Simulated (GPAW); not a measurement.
# Fe4 MgO2 Fe4 001: parallel and opposed starts

Wanted: the moments of Fe4 MgO2 Fe4 001 and the energy of each order that was tried.

Main program and level: GPAW 26.7.0; PBE; plane waves with GPAW's PAW setups, scalar-relativistic.

### Step 1. Starting point

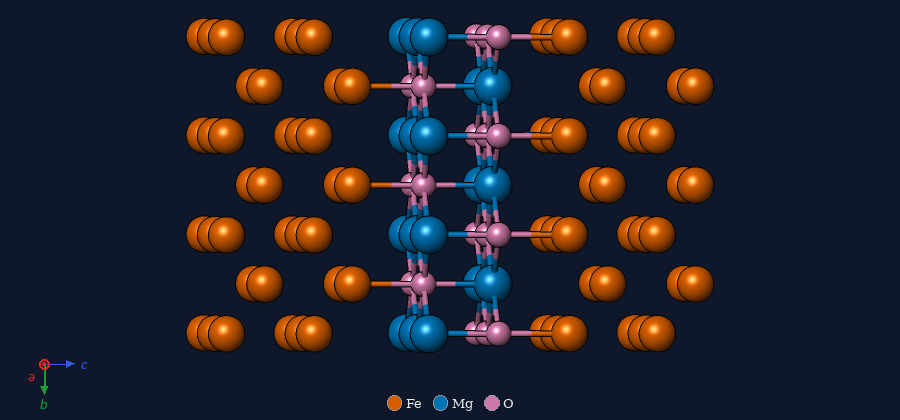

The cell as given, from the side, with the c axis across the page (iron orange, magnesium blue, oxygen pink). 2×3×1 cells are drawn. Some periodic images of atoms are drawn too.

The cell holds 12 atoms: 8 Fe, 2 Mg and 2 O. Cell: a = 2.978 Å, b = 2.978 Å, c = 26.389 Å, α = 90.0°, β = 90.0°, γ = 90.0°. metal(001) layers on top of O at 2.15 A, MgO layers 2.106 A apart, unrelaxed, 12 A of vacuum. Vacuum lies along c.

### Step 2. Order 1, typed as ferro ++++++++

The parallel start comes first: it fits the smallest cell, keeps the most symmetry and shows whether parallel moments form.

Input file order1.py:

```python
import json
import numpy as np
from ase import Atoms
from ase.parallel import paropen, parprint
from gpaw import GPAW

atoms = Atoms(['Fe', 'Fe', 'Fe', 'Fe', 'Mg', 'O', 'Mg', 'O', 'Fe', 'Fe', 'Fe', 'Fe'],
    cell=[[2.978, 0.0, 0.0],
         [0.0, 2.978, 0.0],
         [0.0, 0.0, 26.389326]],
    scaled_positions=[[0.0, 0.0, 0.227365],
         [0.5, 0.5, 0.277785],
         [0.0, 0.0, 0.328205],
         [0.5, 0.5, 0.378625],
         [0.0, 0.0, 0.460098],
         [0.5, 0.5, 0.460098],
         [0.5, 0.5, 0.539902],
         [0.0, 0.0, 0.539902],
         [0.0, 0.0, 0.621375],
         [0.5, 0.5, 0.671795],
         [0.0, 0.0, 0.722215],
         [0.5, 0.5, 0.772635]],
    pbc=True,
    magmoms=[2.6, 2.6, 2.6, 2.6, 0.0, 0.0, 0.0, 0.0, 2.6, 2.6, 2.6, 2.6])
atoms.calc = GPAW(mode={'name': 'pw', 'ecut': 600},
    xc='PBE',
    kpts={'size': (16, 16, 1), 'gamma': True},
    occupations={'name': 'fermi-dirac', 'width': 0.05},
    convergence={'density': 1e-05, 'energy': 1e-05},
    maxiter=200,
    mixer={'name': 'pulay', 'beta': 0.03, 'nmaxold': 8, 'weight': 100},
    symmetry={'tolerance': 1e-4},
    txt='order1.txt')
e = atoms.get_potential_energy(force_consistent=True)
res = {'free_energy': e, 'energy_sigma0': atoms.get_potential_energy(), 'fermi_energy': atoms.calc.get_fermi_level()}
res['moments'] = atoms.get_magnetic_moments().tolist()
res['total'] = atoms.get_magnetic_moment()
parprint('site moments (muB):', np.round(res['moments'], 3))
parprint(f"total moment: {res['total']:.3f} muB")
parprint(f'free energy: {e:.6f} eV')
atoms.calc.write('order1.gpw')
with paropen('results.json', 'w') as f:
    json.dump(res, f)
```

On the command line:

```console
$ OMP_NUM_THREADS=1 mpirun -n 4 gpaw python order1.py > order1.log
```

Output:

```text
site moments (muB): [ 2.94   2.435  2.544  2.774 -0.006  0.02  -0.006  0.02   2.774  2.544
  2.435  2.94 ]
total moment: 21.658 muB
free energy: -91.279459 eV

--- order1.txt ---
Input parameters:
  mode=PW(ecut=600),
  convergence={'density': 1e-05, 'energy': 1e-05},
  kpts=MonkhorstPack(size=(16, 16, 1), gamma=True),
  maxiter=200,
  mixer=Pulay(name='pulay', nmaxold=8, beta=0.03, weight=100, sigma=0.015, g_ss=None),
  occupations=Occupations(name='fermi-dirac', width=0.05),
  symmetry=Symmetry(tolerance=0.0001),
  xc=XC(name='PBE')

Diagonalizing LCAO Hamiltonian
Converting LCAO to pw mode
   .------.
  /|      |
 * |      |
 | |      |
 | |      |
 | |      |
 | |      |
 | |      |
 | |  Fe  |
 | |      |
 | |      |
 Fe|      |
 | |  Fe  |
 | |      |
 Fe|      |
 | |      |
 | |  Mg  |
 O |      |
 | |  O   |
 Mg|      |
 | |      |
 | |  Fe  |
 | |      |
 Fe|      |
 | |  Fe  |
 | |      |
 | |      |
 Fe|      |
 | |      |
 | |      |
 | |      |
 | |      |
 | .------.
 |/      /
 *------*

Atoms  # Å, Bohr magnetons
|    | symbol |        x |        y |         z |    initial magnetic moments |
|----|--------|----------|----------|-----------|-----------------------------|
|  0 |     Fe | 0.000000 | 0.000000 |  6.000009 | ( 0.0000,  0.0000,  2.6000) |
|  1 |     Fe | 1.489000 | 1.489000 |  7.330559 | ( 0.0000,  0.0000,  2.6000) |
|  2 |     Fe | 0.000000 | 0.000000 |  8.661109 | ( 0.0000,  0.0000,  2.6000) |
|  3 |     Fe | 1.489000 | 1.489000 |  9.991659 | ( 0.0000,  0.0000,  2.6000) |
|  4 |     Mg | 0.000000 | 0.000000 | 12.141676 | ( 0.0000,  0.0000,  0.0000) |
|  5 |      O | 1.489000 | 1.489000 | 12.141676 | ( 0.0000,  0.0000,  0.0000) |
|  6 |     Mg | 1.489000 | 1.489000 | 14.247650 | ( 0.0000,  0.0000,  0.0000) |
|  7 |      O | 0.000000 | 0.000000 | 14.247650 | ( 0.0000,  0.0000,  0.0000) |
|  8 |     Fe | 0.000000 | 0.000000 | 16.397667 | ( 0.0000,  0.0000,  2.6000) |
|  9 |     Fe | 1.489000 | 1.489000 | 17.728217 | ( 0.0000,  0.0000,  2.6000) |
| 10 |     Fe | 0.000000 | 0.000000 | 19.058767 | ( 0.0000,  0.0000,  2.6000) |
| 11 |     Fe | 1.489000 | 1.489000 | 20.389317 | ( 0.0000,  0.0000,  2.6000) |

Unit cell  # Å
| periodic |        x |        y |         z |   lengths |    angles |
|----------|----------|----------|-----------|-----------|-----------|
|      yes | 2.978000 | 0.000000 |  0.000000 |  2.978000 | 90.000000 |
|      yes | 0.000000 | 2.978000 |  0.000000 |  2.978000 | 90.000000 |
|      yes | 0.000000 | 0.000000 | 26.389326 | 26.389326 | 90.000000 |

Number of symmetries: 8

BZ-sampling:
  Number of BZ points: 256
  Number of IBZ points: 45

  Monkhorst-Pack size: [16, 16, 1]
  Monkhorst-Pack shift: [0.03125, 0.03125, 0.0]

K-points  # in reciprocal-cell coordinates
|     |                                coordinates |     weight |
|-----|--------------------------------------------|------------|
|   0 | (  0.00000000,   0.00000000,   0.00000000) | 0.00390625 |
|   1 | (  0.06250000,   0.00000000,   0.00000000) | 0.01562500 |
|   2 | (  0.06250000,   0.06250000,   0.00000000) | 0.01562500 |
|   3 | (  0.12500000,   0.00000000,   0.00000000) | 0.01562500 |
|   4 | (  0.12500000,   0.06250000,   0.00000000) | 0.03125000 |
|   5 | (  0.12500000,   0.12500000,   0.00000000) | 0.01562500 |
|   6 | (  0.18750000,   0.00000000,   0.00000000) | 0.01562500 |
|   7 | (  0.18750000,   0.06250000,   0.00000000) | 0.03125000 |
|   8 | (  0.18750000,   0.12500000,   0.00000000) | 0.03125000 |
|   9 | (  0.18750000,   0.18750000,   0.00000000) | 0.01562500 |
| ... |                                            |            |
|  44 | (  0.50000000,   0.50000000,   0.00000000) | 0.00390625 |

Plane wave coefficients: 7890
Cutoff: 600.0 eV

Spin-components: 2 (collinear spins)
Bands:           75
Projectors:      68
Spin-degeneracy: 1
Datatype:        complex128

Parallelization:
  kpt:    4
  domain: 1
  band:   1

Density:
  Valence electrons: 96.0
  Components: 2
  Grid points: [ 18  18 150]
  Charge: 0.0  # |e|

Potential:
  Grid points: [ 18  18 150]

species:
  Fe:
    name:    Iron
    Z:       26.0
    valence: 8
    core:    18
    charge:  0.0  # [|e|]
    compensation charges:
      type: gauss
      rc: 0.33  # [Å]
      lmax: 2
    cutoffs:
      filter: 2.06  # [Å]
      core: 2.67  # [Å]
    projectors
    | kind |    occ | energy [eV] | rcut [Å] |
    |------|--------|-------------|----------|
    |   4s |  2.000 |      -5.291 |    1.164 |
    |   4p |  0.000 |      -1.326 |    1.058 |
    |   3d |  6.000 |      -7.505 |    1.058 |
    |    s |        |      21.920 |    1.164 |
    |    p |        |      25.885 |    1.058 |
    |    d |        |      19.706 |    1.058 |

    Using partial waves for Fe as LCAO basis

  Mg:
    name:    Magnesium
    Z:       12.0
    valence: 10
    core:    2
    charge:  0.0  # [|e|]
    compensation charges:
      type: gauss
      rc: 0.33  # [Å]
      lmax: 2
    cutoffs:
      filter: 1.86  # [Å]
      core: 0.54  # [Å]
    projectors
    | kind |    occ | energy [eV] | rcut [Å] |
    |------|--------|-------------|----------|
    |   2s |  2.000 |     -79.840 |    1.090 |
    |   3s |  2.000 |      -4.705 |    1.090 |
    |   2p |  6.000 |     -46.613 |    1.085 |
    |   3p |  0.000 |      -1.330 |    1.085 |
    |    d |        |       0.000 |    1.037 |

    Using partial waves for Mg as LCAO basis

  O:
    name:    Oxygen
    Z:       8.0
    valence: 6
    core:    2
    charge:  0.0  # [|e|]
    compensation charges:
      type: gauss
      rc: 0.21  # [Å]
      lmax: 2
    cutoffs:
      filter: 1.17  # [Å]
      core: 0.83  # [Å]
    projectors
    | kind |    occ | energy [eV] | rcut [Å] |
    |------|--------|-------------|----------|
    |   2s |  2.000 |     -23.961 |    0.688 |
    |   2p |  4.000 |      -9.029 |    0.598 |
    |    s |        |       3.251 |    0.688 |
    |    p |        |      18.182 |    0.598 |
    |    d |        |       0.000 |    0.619 |

    Using partial waves for O as LCAO basis

Reference energy: -291936.631179  # eV

eigensolver:
  PPCG
  Converge bands: occupied
  niter=2

density mixing:
  Pulay-Mixer
  Linear mixing parameters: 0.03
  Old densities: 8
  Fourier metric: weight=100, sigma=0.015

occupation numbers:
  Fermi-Dirac:
    width: 0.0500  # eV

poisson solver:
  ecut: 4800.0  # eV

xc functional:
  name: PBE with 2 nearest neighbor stencil

convergence criteria:
- Maximum integral of absolute [dens]ity change: 1e-05 electrons / valence electron
- Maximum [total energy] change in last 3 cyles: 1e-05 eV / valence electron
- Maximum integral of absolute [eigenst]ate change: 4e-08 eV^2 / valence electron
maximum number of iterations: 200

SCF iterations
|iter     |      energy | eigst |  dens |  magmom |
|---------|-------------|-------|-------|---------|
|iter:   1|       0s |  -95.564628 | +0.44 |       | +20.8370|
|iter:   2|      23s |  -93.971944 | -1.08 | -0.83 | +20.8574|
|iter:   3|      46s |  -93.340452 | -1.68 | -0.94 | +20.8693|
|iter:   4|      69s |  -92.775675 | -2.09 | -0.96 | +20.8762|
|iter:   5|      92s |  -90.759528 | -0.50 | -0.99 | +20.9462|
|iter:   6|     115s |  -90.746596 | -1.91 | -1.16 | +20.9484|
|iter:   7|     138s |  -90.677167 | -2.82 | -1.18 | +20.9529|
|iter:   8|     161s |  -90.681908 | -2.68 | -1.22 | +20.9981|
|iter:   9|     183s |  -90.875432 | -1.98 | -1.28 | +21.1114|
|iter:  10|     206s |  -90.839377 | -2.82 | -1.36 | +21.0973|
[... 34 iterations left out ...]
|iter:  45|     914s |  -91.233911c| -7.85c| -4.49 | +21.6577|
|iter:  46|     925s |  -91.233913c| -8.07c| -4.63 | +21.6578|
|iter:  47|     936s |  -91.233914c| -8.30c| -4.69 | +21.6579|
|iter:  48|     947s |  -91.233915c| -8.35c| -4.74 | +21.6580|
|iter:  49|     958s |  -91.233916c| -8.62c| -4.87 | +21.6581|
|iter:  50|     969s |  -91.233917c| -8.72c| -4.91 | +21.6582|
|iter:  51|     980s |  -91.233917c| -8.84c| -4.94 | +21.6582|
|iter:  52|     991s |  -91.233917c| -9.00c| -4.95 | +21.6582|
|iter:  53|    1002s |  -91.233917c| -9.23c| -4.97 | +21.6583|
|iter:  54|    1012s |  -91.233917c| -9.12c| -5.02c| +21.6583|

Converged in 54 steps
Energy contributions relative to reference atoms: (reference = -291936.631179)

Energy contributions:
  Kinetic:          95.692138
  Coulomb:         -79.641609
  Zero:              0.525896
  External:          0.000000
  Xc:             -107.764800
  Entropy:          -0.091084
  Spinorbit:         0.000000
  ----------------------------
  Free energy:     -91.279459
  Extrapolated:    -91.233917

dipole moment: (-41.641935, -41.641935, -0.001034)  # |e|*Ang

Total magnetic moment: (0.000000, 0.000000, 21.658308)

Local magnetic moments
|        x |        y |         z |
|----------|----------|-----------|
| 0.000000 | 0.000000 |  2.939950 |  # Fe   0
| 0.000000 | 0.000000 |  2.435244 |  # Fe   1
| 0.000000 | 0.000000 |  2.544236 |  # Fe   2
| 0.000000 | 0.000000 |  2.774037 |  # Fe   3
| 0.000000 | 0.000000 | -0.006381 |  # Mg   4
| 0.000000 | 0.000000 |  0.019919 |  # O    5
| 0.000000 | 0.000000 | -0.006381 |  # Mg   6
| 0.000000 | 0.000000 |  0.019919 |  # O    7
| 0.000000 | 0.000000 |  2.774037 |  # Fe   8
| 0.000000 | 0.000000 |  2.544240 |  # Fe   9
| 0.000000 | 0.000000 |  2.435251 |  # Fe  10
| 0.000000 | 0.000000 |  2.939950 |  # Fe  11

Fermi level: 3.863
Eigenvalues  # (at kpt = [0.000, 0.000, 0.000])
| band index |      eig [eV] | occ [0-1] |      eig [eV] | occ [0-1] |
|------------|---------------|-----------|---------------|-----------|
|          0 |       -72.258 |     1.000 |       -72.263 |     1.000 |
|        ... |               |           |               |           |
|         42 |         1.861 |     1.000 |         4.262 |     0.000 |
|         43 |         1.861 |     1.000 |         4.262 |     0.000 |
|         44 |         1.873 |     1.000 |         4.504 |     0.000 |
|         45 |         1.873 |     1.000 |         4.504 |     0.000 |
|         46 |         1.911 |     1.000 |         4.517 |     0.000 |
|         47 |         1.916 |     1.000 |         4.517 |     0.000 |
|         48 |         2.479 |     1.000 |         4.739 |     0.000 |
|         49 |         2.479 |     1.000 |         5.263 |     0.000 |
|         50 |         2.659 |     1.000 |         5.263 |     0.000 |
|         51 |         2.752 |     1.000 |         5.501 |     0.000 |
|         52 |         2.752 |     1.000 |         5.502 |     0.000 |
|         53 |         2.799 |     1.000 |         5.550 |     0.000 |
|         54 |         3.016 |     1.000 |         5.644 |     0.000 |
|         55 |         3.016 |     1.000 |         5.644 |     0.000 |
|         56 |         3.022 |     1.000 |         5.652 |     0.000 |
|        ... |               |           |               |           |
|         74 |        12.928 |     0.000 |        13.388 |     0.000 |

No gap
No difference between direct/indirect transitions
```

It took 17 min on 4 MPI ranks of Arm Neoverse V2, shared host; peak memory 2.1 GiB.

Spin moment in the augmentation sphere by atom:

| atom | spin moment in the augmentation sphere (μB) |
| --- | --- |
| Fe1 | 2.94 |
| Fe2 | 2.44 |
| Fe3 | 2.54 |
| Fe4 | 2.77 |
| Mg5 | -0.01 |
| O6 | 0.02 |
| Mg7 | -0.01 |
| O8 | 0.02 |
| Fe9 | 2.77 |
| Fe10 | 2.54 |
| Fe11 | 2.44 |
| Fe12 | 2.94 |

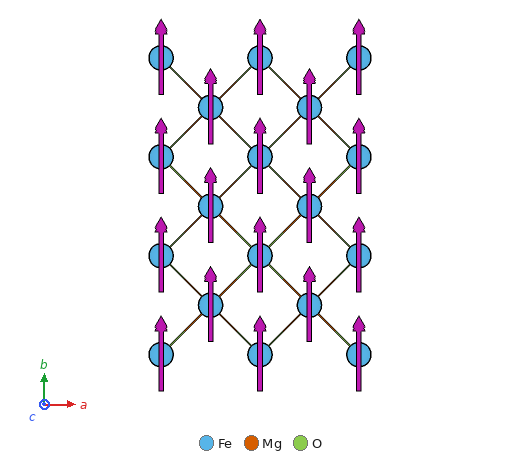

Spin moment in the augmentation sphere as arrows, the longest 2.94 μB. Up and down stand for the sign. Arrows give size and sign along the axis of quantisation, drawn up and down the page. O lies hidden behind other atoms in this view. 2×3×1 cells are drawn. Some periodic images of atoms are drawn too.

Read from the output:

* magnetization: 21.66 μB
* final state: ferromagnetic

After 54 cycles the largest moment stands at 2.94 μB.

[end of part 1 of 2]

[Logs and program files are shortened in this print: banners, set-up blocks, solver, clock and traceback lines can be left out without a mark of their own.]

[Logs are printed without paths, hosts, clocks, repeated set-up lines and the standing remarks that a program may print on its own settings, such as how far it seeks lower states.]

[Hosts, paths, dates, database ids (printed as entryN), source tags and the programs' standing remarks are cut or masked in the printed files.]

[Where a cell is said to come from a database of computed structures, the database is the Materials Project.]
